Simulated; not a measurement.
```sh
dft run in.yaml --threads 2 --pin off --events-out ev --progress --plain --max-ram 4352MiB
```

```yaml
crystal:
  periodic: [false, false, false]
  atoms:
    - {symbol: C, position_ang: [0.413038, -0.205064, -1.113072]}
    - {symbol: In, position_ang: [-0.045084, 0.243339, 0.790139]}
    - {symbol: F, position_ang: [-1.801316, -0.495625, 1.532364]}
    - {symbol: H, position_ang: [-0.359361, -0.567022, -1.788286]}
    - {symbol: H, position_ang: [1.249669, 0.292434, -1.600013]}
    - {symbol: H, position_ang: [0.660781, 0.864456, 2.252594]}
basis:
  gaussian: {orbitals: "def2-TZVPPD.json"}
total_charge: -1
hamiltonian: {xc: {name: B3LYP}, dispersion: d4}
```

Work out the structure from the coordinates.

Formula CH3FIn(-). Coordination, clear cases only: 1 In trigonal planar.

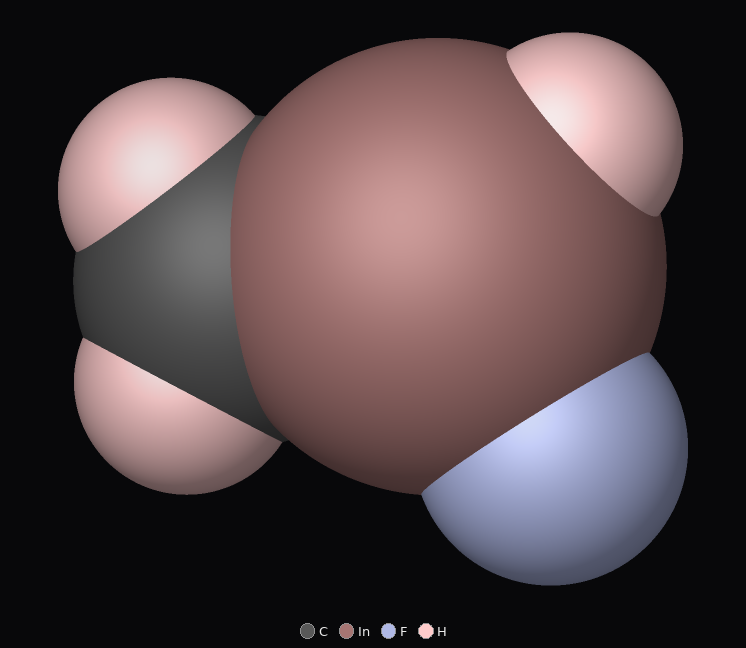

Cost: the B3LYP-D4/def2-TZVPPD run behind this (6 atoms in its input) took 3 s on 2 threads of Arm Neoverse V2. The host was shared, so the time is rough. The program was a development build.
